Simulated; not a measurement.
# STM images of two layers of 1T-HgF₂

Constant-current images of two layers of 1T-HgF₂, simulated with LDA, 30 × 30 k-points in the plane, at a sample bias of −0.8 V and +0.8 V. Heights count from the topmost atom.

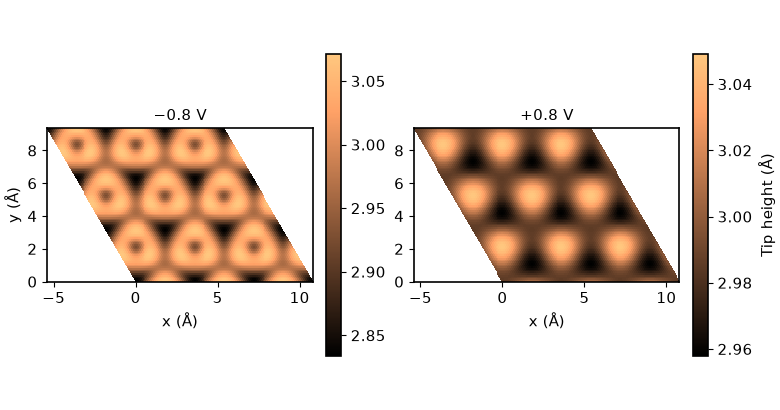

At −0.8 V, where electrons tunnel out of filled states of the sample, the tip stands highest between the atoms, and its height varies by 0.24 Å. At +0.8 V, where electrons tunnel into empty states of the sample, the tip stands highest over an F atom of the outermost layer, and its height varies by 0.09 Å. The images rest on the density of states at the tip's centre (Tersoff–Hamann), without a real tip's shape or forces. The sheet is a model: the run doesn't tell whether it can be made.

Cost of the run (SCF and DOS, LDA, HgF2, 6 atoms, k-mesh 30×30×1, cutoff 600 eV): 3.8 min of wall time on 2 threads of Arm Neoverse N1, shared host.
